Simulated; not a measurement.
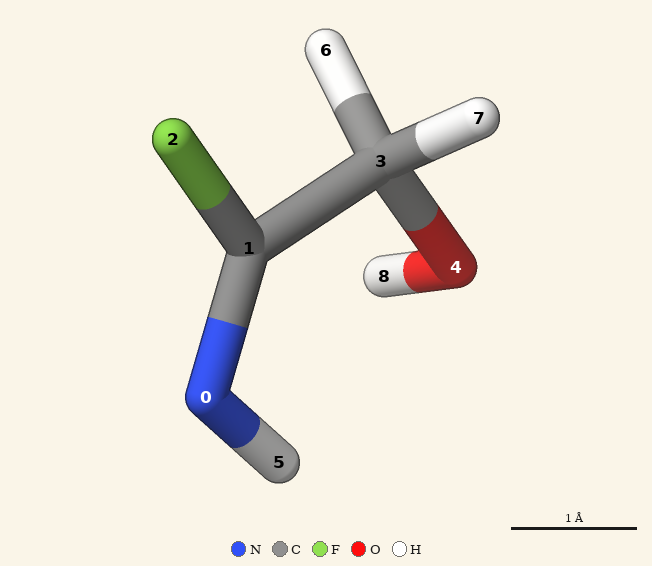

Starting geometry of the run. Atoms are numbered from 0, in the order of the input.

Input:

```yaml
crystal:
  periodic: [false, false, false]
  atoms:
    - {symbol: N, position_ang: [-0.441887, 0.929173, 1.423476]}
    - {symbol: C, position_ang: [0.428381, 0.339418, 0.760266]}
    - {symbol: F, position_ang: [1.708350, 0.415814, 1.140337]}
    - {symbol: C, position_ang: [0.301638, -0.508777, -0.473869]}
    - {symbol: O, position_ang: [-1.004977, -0.536270, -0.975054]}
    - {symbol: H, position_ang: [-1.354930, 0.744062, 1.012118]}
    - {symbol: H, position_ang: [1.035654, -0.160995, -1.211057]}
    - {symbol: H, position_ang: [0.578289, -1.534469, -0.213342]}
    - {symbol: H, position_ang: [-1.162017, 0.265643, -1.480075]}
basis:
  gaussian: {orbitals: def2-SVP}
hamiltonian: {xc: {name: BLYP}, dispersion: d3bjatm}
md: {timestep: 0.5 fs, n_steps: 20, ensemble: nvt_nose_hoover, temperature: 300, initial_velocities: maxwell_boltzmann, seed: 708}
```

Command:

```sh
dft run in.yaml --threads 2 --pin off --events-out ev --progress --plain --max-ram 4352MiB
```

What the program printed (its end):

```
mean field -8383.88522617 eV, -308.1020992601 hartree, gradient 2.1e-5 eV, S^2 0.000000; 1 other end points of the search recorded, 0 dependent functions left out
the calculation of the forces begins
reference -8383.88547947 eV, -308.1021085687 hartree; 20, 20 occupied and 70, 70 virtual orbitals, 1011 factors
md step    20: t =    10.00 fs  T =   188.0 K  F+E_penalty+E_count = -8384.19351044 eV  E_kin = 0.170116 eV  conserved = -8384.02378649 eV  (30 SCF iters)
Total energy: -8384.19376374 eV, -308.1134378067 hartree
Atom 0 at    -0.444270     0.937777     1.410477 Å, force     0.546468    -0.487315    -0.213002 eV/Å
Atom 1 at     0.443445     0.297889     0.758165 Å, force    -0.832824     0.786431    -0.050883 eV/Å
Atom 2 at     1.697851     0.443995     1.164738 Å, force     1.445748    -0.209154     0.203525 eV/Å
Atom 3 at     0.342254    -0.551540    -0.529654 Å, force    -1.911184     0.861326     1.372991 eV/Å
Atom 4 at    -1.025573    -0.509078    -0.947843 Å, force     0.102993    -1.235039    -0.061728 eV/Å
Atom 5 at    -1.356283     0.738451     1.000663 Å, force    -0.559646    -0.148385    -0.272870 eV/Å
Atom 6 at     1.081833    -0.215423    -1.243881 Å, force     0.605728     0.330717    -0.751799 eV/Å
Atom 7 at     0.534171    -1.589578    -0.269739 Å, force     0.311625    -0.690684     0.076610 eV/Å
Atom 8 at    -1.268304     0.302890    -1.400808 Å, force     0.291092     0.792104    -0.302845 eV/Å
Dipole moment:    -0.051071    -0.094277    -0.571958 e Å
```

The calculation finished and met its thresholds.

The run behind this (9 atoms in its input) needed 30 s on 2 threads of Arm Neoverse V1. The host was shared with other jobs. The program was a development build.
